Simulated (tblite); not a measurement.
C₆H₁₄BN: geometry relaxation

C₆H₁₄BN, SMILES C=CCC(C)(C)BN, computed with GFN2-xTB geometry optimisation, gas phase (tblite 0.8.0).

It belongs to a series of runs on one base structure; here: H on B replaced by NH2.

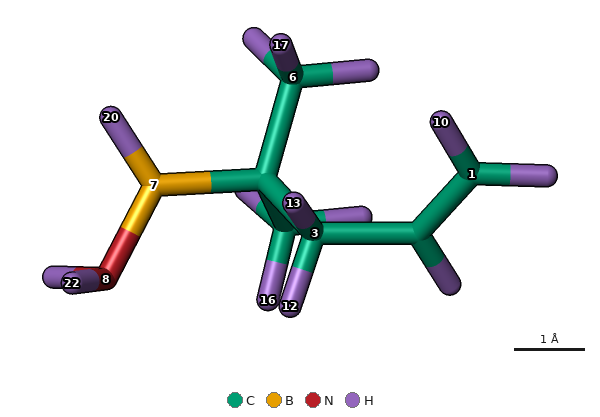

Fig. 1: The input geometry (stick view, seen at a tilt; atoms are numbered from 1 in the order of the input).

## The input
```
{"job": {"kind": "relax", "xc": "GFN2-xTB", "basis": "xTB"}, "charge": 0, "multiplicity": 1}
C      2.957500     0.500200     0.117700
C      1.999100    -0.353700     0.497300
C      0.632000     0.096000     0.910700
C     -0.422900    -0.001300    -0.246700
C     -0.568000    -1.469700    -0.710400
C     -0.032300     0.888600    -1.431800
B     -1.849600     0.491100     0.324200
N     -2.501100    -0.226300     1.501600
H      3.933100     0.135200    -0.172800
H      2.749800     1.569500     0.089200
H      2.225700    -1.422400     0.513100
H      0.298700    -0.533000     1.768800
H      0.664800     1.148200     1.294200
H      0.380300    -1.827700    -1.184900
H     -1.374900    -1.547200    -1.478500
H     -0.814700    -2.140900     0.144100
H      0.121200     1.944000    -1.095400
H     -0.815500     0.868300    -2.215100
H      0.915500     0.539100    -1.890600
H     -2.393100     1.416800    -0.155800
H     -3.451000    -0.540400     1.175100
H     -2.665000     0.485000     2.245300
```

The first line tells a small driver script what to run in tblite; the rest is the geometry in Å.

Hardware: 1 CPU thread, shared host.

Command:
```bash
OMP_NUM_THREADS=1 python <driver script> task.json out
```

## Output
```
step      E/eV     max force
  0    -655.36965    1.434
  1    -655.51815    0.905
  2    -655.56791    0.814
  3    -655.58748    0.370
  4    -655.59791    0.222
  5    -655.60233    0.133
  6    -655.60651    0.132
  7    -655.61058    0.135
  8    -655.61330    0.098
  9    -655.61473    0.076
 10    -655.61585    0.077
 11    -655.61734    0.106
 12    -655.61909    0.121
 13    -655.62070    0.089
 14    -655.62204    0.074
 15    -655.62344    0.086
 16    -655.62522    0.118
 17    -655.62709    0.109
 18    -655.62848    0.084
 19    -655.62943    0.077
 20    -655.63036    0.077
 21    -655.63152    0.095
 22    -655.63277    0.084
 23    -655.63386    0.071
 24    -655.63485    0.080
 25    -655.63617    0.097
 26    -655.63832    0.125
 27    -655.64190    0.163
 28    -655.64779    0.269
 29    -655.65782    0.411
 30    -655.68031    0.685
 31    -655.73508    1.047
 32    -655.84673    1.483
 33    -655.85502    3.148
 34    -655.96647    1.799
 35    -656.20772    1.219
 36    -656.32986    1.699
 37    -656.43152    1.657
 38    -656.50768    0.798
 39    -656.57080    0.335
 40    -656.59502    0.251
 41    -656.61132    0.227
 42    -656.61968    0.315
 43    -656.62727    0.208
 44    -656.63230    0.163
 45    -656.63705    0.149
 46    -656.64102    0.112
 47    -656.64398    0.109
 48    -656.64632    0.108
 49    -656.64861    0.099
 50    -656.65157    0.116
 51    -656.65534    0.131
 52    -656.65924    0.116
 53    -656.66231    0.095
 54    -656.66455    0.102
 55    -656.66676    0.122
 56    -656.66950    0.117
 57    -656.67262    0.114
 58    -656.67504    0.094
 59    -656.67634    0.090
 60    -656.67707    0.102
 61    -656.67781    0.067
 62    -656.67874    0.073
 63    -656.67980    0.067
 64    -656.68077    0.075
 65    -656.68168    0.088
 66    -656.68259    0.077
 67    -656.68344    0.061
 68    -656.68404    0.051
 69    -656.68444    0.045
 70    -656.68479    0.042
 71    -656.68515    0.040
 72    -656.68549    0.040
 73    -656.68573    0.047
 74    -656.68588    0.031
 75    -656.68599    0.021
 76    -656.68608    0.019
 77    -656.68615    0.024
 78    -656.68621    0.025
 79    -656.68629    0.025
 80    -656.68640    0.026
 81    -656.68653    0.022
 82    -656.68662    0.021
 83    -656.68668    0.017
 84    -656.68674    0.018
 85    -656.68682    0.022
 86    -656.68691    0.017
 87    -656.68698    0.017
 88    -656.68703    0.015
 89    -656.68707    0.018
 90    -656.68712    0.022
 91    -656.68719    0.022
 92    -656.68726    0.021
 93    -656.68733    0.019
 94    -656.68744    0.024
 95    -656.68759    0.033
 96    -656.68776    0.037
 97    -656.68791    0.034
 98    -656.68803    0.022
 99    -656.68814    0.022
100    -656.68828    0.024
101    -656.68845    0.030
102    -656.68861    0.029
103    -656.68876    0.031
104    -656.68890    0.029
105    -656.68902    0.029
106    -656.68915    0.027
107    -656.68930    0.025
108    -656.68955    0.036
109    -656.68991    0.048
110    -656.69040    0.061
111    -656.69090    0.043
112    -656.69108    0.074
113    -656.69153    0.039
114    -656.69175    0.027
115    -656.69202    0.024
116    -656.69221    0.043
117    -656.69239    0.029
118    -656.69261    0.032
119    -656.69294    0.033
120    -656.69325    0.049
121    -656.69359    0.046
122    -656.69400    0.042
123    -656.69435    0.042
124    -656.69460    0.044
125    -656.69494    0.045
126    -656.69524    0.044
127    -656.69560    0.041
128    -656.69600    0.043
129    -656.69646    0.047
130    -656.69701    0.059
131    -656.69761    0.044
132    -656.69766    0.132
133    -656.69838    0.040
134    -656.69856    0.035
135    -656.69883    0.032
136    -656.69896    0.029
137    -656.69928    0.042
138    -656.69960    0.050
139    -656.69983    0.040
140    -656.70003    0.046
141    -656.70023    0.029
142    -656.70043    0.031
143    -656.70060    0.044
144    -656.70077    0.025
145    -656.70091    0.023
146    -656.70106    0.019
147    -656.70114    0.019
148    -656.70126    0.020
149    -656.70133    0.018
150    -656.70138    0.016
151    -656.70142    0.016
152    -656.70147    0.016
153    -656.70153    0.019
154    -656.70159    0.020
155    -656.70165    0.019
156    -656.70173    0.021
157    -656.70182    0.023
158    -656.70196    0.025
159    -656.70212    0.034
160    -656.70230    0.042
161    -656.70249    0.038
162    -656.70270    0.036
163    -656.70296    0.032
164    -656.70321    0.035
165    -656.70342    0.026
166    -656.70354    0.021
167    -656.70364    0.028
168    -656.70372    0.023
169    -656.70379    0.010
170    -656.70380    0.009
```

## Trajectory as extended XYZ (Å, eV, eV/Å), 5 of the 171 frames kept, from step=0 to step=170
```
22
Properties=species:S:1:pos:R:3:forces:R:3 step=0 energy=-655.36965
C     2.9575    0.5002    0.1177   -0.7820  -0.5120   0.2460
C     1.9991   -0.3537    0.4973    0.7460   0.6300  -0.2500
C     0.6320    0.0960    0.9107   -0.2370   0.0050   0.4740
C    -0.4229   -0.0013   -0.2467   -0.5700  -0.0010   0.4790
C    -0.5680   -1.4697   -0.7104    0.1970  -0.4470  -0.3120
C    -0.0323    0.8886   -1.4318    0.5700   0.3300  -0.3140
B    -1.8496    0.4911    0.3242   -0.2200  -0.7840   1.0620
N    -2.5011   -0.2263    1.5016   -0.4640   0.9360  -0.9830
H     3.9331    0.1352   -0.1728   -0.1120   0.2730   0.0080
H     2.7498    1.5695    0.0892    0.2980  -0.4000  -0.0160
H     2.2257   -1.4224    0.5131   -0.2590   0.3460   0.0240
H     0.2987   -0.5330    1.7688    0.0170   0.3210  -0.6330
H     0.6648    1.1482    1.2942    0.0370  -0.7070  -0.4740
H     0.3803   -1.8277   -1.1849   -0.7510   0.2860   0.3950
H    -1.3749   -1.5472   -1.4785    0.5930   0.0170   0.6350
H    -0.8147   -2.1409    0.1441    0.1460   0.5900  -0.6680
H     0.1212    1.9440   -1.0954   -0.1910  -0.8580  -0.3230
H    -0.8155    0.8683   -2.2151    0.4450   0.0550   0.5070
H     0.9155    0.5391   -1.8906   -0.4940   0.2190   0.2420
H    -2.3931    1.4168   -0.1558   -0.0500   0.0440  -0.0310
H    -3.4510   -0.5404    1.1751    1.1070   0.4330   0.6050
H    -2.6650    0.4850    2.2453   -0.0260  -0.7770  -0.6740
22
Properties=species:S:1:pos:R:3:forces:R:3 step=42 energy=-656.61968
C     2.9696    0.4557    0.2578    0.0340  -0.0350  -0.0870
C     1.9415   -0.3450    0.4738   -0.0760   0.0160   0.0210
C     0.5768    0.1530    0.8218   -0.0340   0.0440  -0.0540
C    -0.5105   -0.0033   -0.2898    0.1270   0.1110  -0.0600
C    -0.6483   -1.4627   -0.7362    0.0430   0.0250   0.0580
C    -0.0950    0.8334   -1.5099    0.1600   0.0290  -0.0370
B    -1.7854    0.6475    0.4341   -0.0310  -0.0590  -0.0790
N    -2.5433   -0.0678    1.3364    0.0140  -0.1850   0.0240
H     3.9438    0.0770    0.0009    0.0660  -0.0250   0.0260
H     2.8844    1.5317    0.3104   -0.0520  -0.1010  -0.0080
H     2.0635   -1.4222    0.4368    0.0110   0.0980  -0.0740
H     0.2291   -0.3562    1.7299    0.0500   0.0300  -0.1490
H     0.6504    1.2232    1.0346   -0.0290  -0.0590   0.1060
H     0.2827   -1.8292   -1.1663    0.0040   0.0480  -0.0270
H    -1.4224   -1.5493   -1.4979   -0.0100   0.0080   0.0730
H    -0.9045   -2.1142    0.0952   -0.0490  -0.0120   0.0620
H    -0.0153    1.8840   -1.2347   -0.0320  -0.0350  -0.0410
H    -0.8214    0.7466   -2.3207    0.0240  -0.0220   0.1810
H     0.8763    0.5213   -1.8958   -0.0240  -0.0690   0.0310
H    -1.9978    1.7933    0.2908   -0.0840  -0.0320   0.0880
H    -2.4492   -1.0630    1.5052    0.0140   0.3130  -0.0320
H    -3.2354    0.3655    1.9227   -0.1240  -0.0880  -0.0230
22
Properties=species:S:1:pos:R:3:forces:R:3 step=85 energy=-656.68682
C     3.0022    0.4417    0.1908   -0.0040   0.0010  -0.0050
C     1.9581   -0.3319    0.4247   -0.0010   0.0080   0.0020
C     0.6195    0.1699    0.8598   -0.0130   0.0040  -0.0040
C    -0.4830    0.0495   -0.2277    0.0000  -0.0070  -0.0210
C    -0.6534   -1.4206   -0.6390   -0.0010  -0.0040   0.0030
C    -0.0426    0.8450   -1.4625   -0.0010   0.0060  -0.0090
B    -1.8338    0.6589    0.4026    0.0190   0.0000   0.0050
N    -2.6086   -0.0971    1.2557    0.0060  -0.0060  -0.0070
H     3.9540    0.0472   -0.1242    0.0010  -0.0160   0.0000
H     2.9484    1.5121    0.3047   -0.0010   0.0120   0.0060
H     2.0450   -1.4036    0.3022    0.0000  -0.0060   0.0040
H     0.2991   -0.3934    1.7408    0.0050  -0.0050   0.0020
H     0.7035    1.2207    1.1443    0.0040   0.0070   0.0070
H     0.2220   -1.7799   -1.1774   -0.0090   0.0060   0.0020
H    -1.5165   -1.5276   -1.2942    0.0060   0.0020   0.0070
H    -0.8030   -2.0601    0.2292    0.0080   0.0000  -0.0010
H     0.1028    1.8924   -1.2098    0.0010   0.0050   0.0030
H    -0.8019    0.7869   -2.2397   -0.0030  -0.0090   0.0040
H     0.8933    0.4581   -1.8641   -0.0090  -0.0030   0.0010
H    -2.1688    1.7614    0.1842    0.0090   0.0040   0.0010
H    -2.3996   -1.0509    1.5020   -0.0100   0.0110  -0.0060
H    -3.4474    0.2408    1.6966   -0.0070  -0.0120   0.0050
22
Properties=species:S:1:pos:R:3:forces:R:3 step=128 energy=-656.69600
C     3.0593    0.4308    0.1653   -0.0070  -0.0170   0.0060
C     1.9954   -0.3145    0.4014   -0.0190  -0.0030   0.0170
C     0.6748    0.2202    0.8510   -0.0060   0.0080   0.0070
C    -0.4710    0.0550   -0.1833    0.0120   0.0240  -0.0070
C    -0.6417   -1.4238   -0.5573    0.0110   0.0200   0.0090
C    -0.0977    0.8324   -1.4524    0.0080  -0.0020  -0.0100
B    -1.7918    0.6725    0.4932   -0.0160   0.0230   0.0110
N    -2.7262   -0.1442    1.0925   -0.0180   0.0070   0.0050
H     4.0022    0.0033   -0.1336   -0.0020   0.0200  -0.0330
H     3.0315    1.5036    0.2702    0.0150  -0.0100   0.0050
H     2.0537   -1.3889    0.2884    0.0140  -0.0120  -0.0020
H     0.3872   -0.2939    1.7731   -0.0150  -0.0310  -0.0070
H     0.7786    1.2814    1.0838   -0.0110   0.0220  -0.0120
H     0.1868   -1.7696   -1.1721    0.0090  -0.0110   0.0020
H    -1.5601   -1.5573   -1.1266    0.0180  -0.0210  -0.0180
H    -0.6909   -2.0510    0.3309    0.0060  -0.0080   0.0120
H     0.0301    1.8896   -1.2329   -0.0120  -0.0010   0.0090
H    -0.8811    0.7330   -2.2013   -0.0010  -0.0010   0.0090
H     0.8337    0.4583   -1.8751    0.0060  -0.0080  -0.0080
H    -1.9694    1.8331    0.5174    0.0090  -0.0290   0.0120
H    -2.6576   -1.1490    1.1199    0.0030   0.0420  -0.0100
H    -3.5563    0.1985    1.5466   -0.0040  -0.0120   0.0040
22
Properties=species:S:1:pos:R:3:forces:R:3 step=170 energy=-656.70380
C     3.0535    0.4590    0.0382    0.0000   0.0000  -0.0010
C     2.0384   -0.3089    0.3895    0.0040  -0.0020   0.0030
C     0.7275    0.2021    0.8934    0.0060   0.0020   0.0040
C    -0.4480    0.0359   -0.1066    0.0040   0.0000   0.0020
C    -0.6116   -1.4453   -0.4695   -0.0010   0.0010  -0.0030
C    -0.1208    0.8177   -1.3872    0.0020  -0.0030   0.0020
B    -1.7552    0.6685    0.5843    0.0000  -0.0010   0.0000
N    -2.8476   -0.1052    0.9090   -0.0010   0.0040  -0.0010
H     3.9855    0.0513   -0.3172   -0.0010   0.0000  -0.0050
H     2.9968    1.5340    0.0944   -0.0050   0.0030   0.0020
H     2.1354   -1.3849    0.3247   -0.0080  -0.0050   0.0010
H     0.4716   -0.3324    1.8128   -0.0010   0.0010   0.0030
H     0.8237    1.2619    1.1352    0.0020   0.0050   0.0000
H     0.2514   -1.8099   -1.0232    0.0020   0.0050  -0.0040
H    -1.4893   -1.5856   -1.0986   -0.0010   0.0010  -0.0060
H    -0.7234   -2.0549    0.4260   -0.0010   0.0010   0.0000
H     0.0142    1.8736   -1.1654   -0.0020  -0.0040  -0.0030
H    -0.9328    0.7228   -2.1058    0.0030  -0.0030   0.0050
H     0.7935    0.4446   -1.8466   -0.0010  -0.0040  -0.0010
H    -1.7911    1.8138    0.8368   -0.0020   0.0050   0.0000
H    -2.9021   -1.0945    0.7309   -0.0010  -0.0010   0.0000
H    -3.6800    0.2561    1.3441    0.0020  -0.0060   0.0010
```

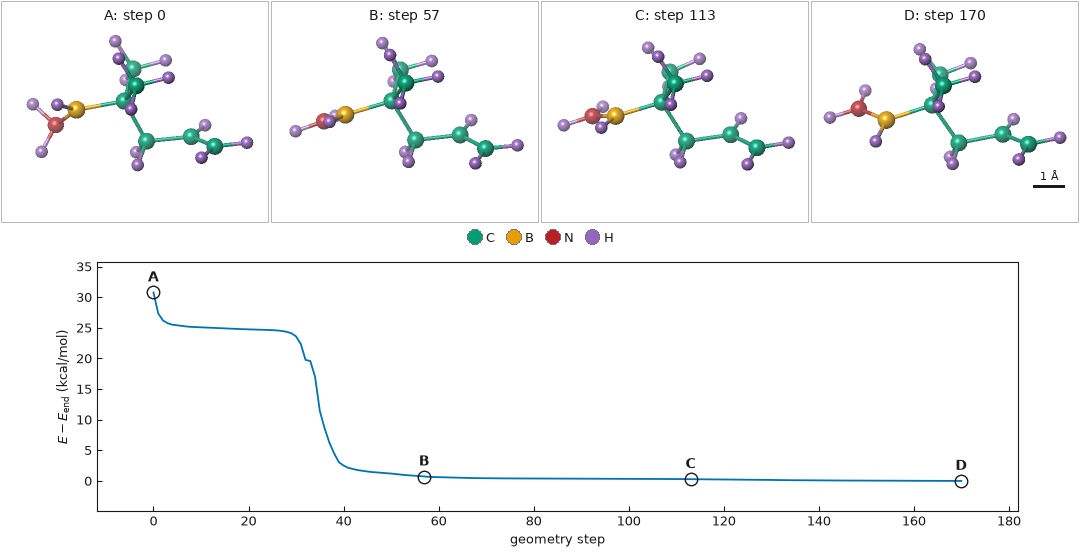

Fig. 2: Frames of the relaxation (ball-and-stick view, seen at a tilt) above the curves, on which the letters mark them (steps are counted from 0).

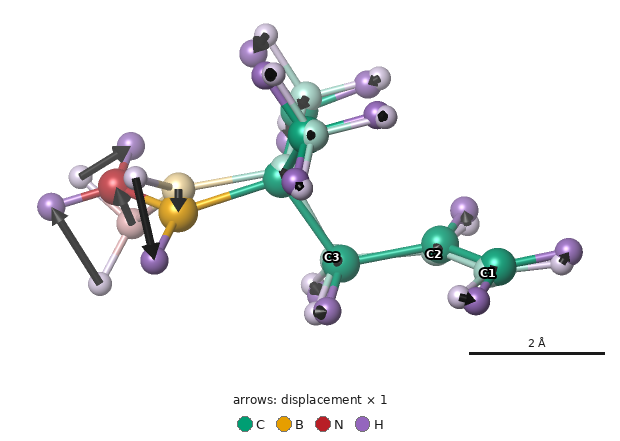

Fig. 3: Start (faint) and end (solid) with the displacements as black arrows, at true length (ball-and-stick view, seen at a tilt). The two geometries are laid on each other by the best rigid fit. The energy falls by 30.8 kcal/mol in 170 geometry steps. Largest force component: 1.1 eV/Å at the start, 0.008 eV/Å at the end. The atom that moves furthest after the best rigid fit is H22 (1.36 Å). By element the largest moves are H 1.36 Å, N 0.68 Å, B 0.34 Å, C 0.23 Å. Among the contacts that change: B7–N8 1.525 → 1.377 Å, N8–H21 1.052 → 1.007 Å, N8–H22 1.042 → 1.006 Å, C3–H13 1.120 → 1.091 Å. Among the angles that change: B7–N8–H21 106.6° → 123.6°, H21–N8–H22 106.4° → 112.6°, C5–C4–B7 108.2° → 113.3°. (Atoms are counted from 1 in the order of the input.)

## Results in brief

```json
{"quantity": "outcome", "value": "converged"}
{"quantity": "total energy", "value": "−656.7038 eV"}
{"quantity": "wall time", "value": "2 s"}
{"quantity": "peak memory", "value": "0.18 GiB"}
```

Hardware used: one thread of Arm Neoverse N1. The machine was shared with other jobs.
